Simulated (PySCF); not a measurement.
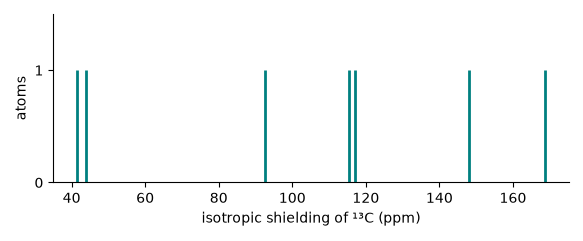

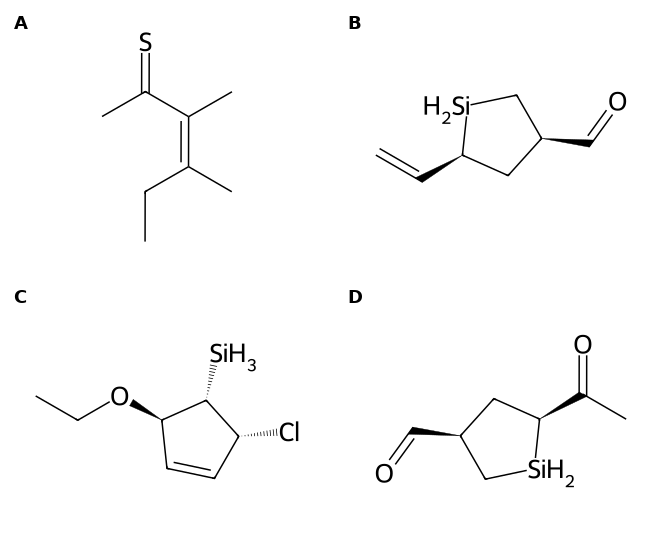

The sticks are computed shieldings of one of the molecules, for one fixed geometry (GFN2-xTB) with near-equal lines merged to their mean. Low shielding means a high chemical shift. Method: GIAO PBE0/pcSseg-1 NMR shielding, non-relativistic, gas phase (PySCF 2.14.0).

Question: Match the spectrum to a structure.

Answer: C, `CCO[C@@H]1C=C[C@@H](Cl)[C@H]1[SiH3]`. Its 7 C atoms give lines at 41.4, 43.9, 92.7, 115.5, 116.9, 148.1, 168.8 ppm.

The geometry is semi-empirical. Around Si such bond lengths and angles can be off by a tenth of an ångström or more and by several degrees, and values that hang on the shape move with them.

Run times: 4 timed runs behind this (PBE0/pcSseg-1 NMR shielding; inputs of 21 to 23 atoms) needed 65 s to 1.8 min of wall time each, on one thread of various Arm Neoverse processors. The hosts were shared, so the times are rough.
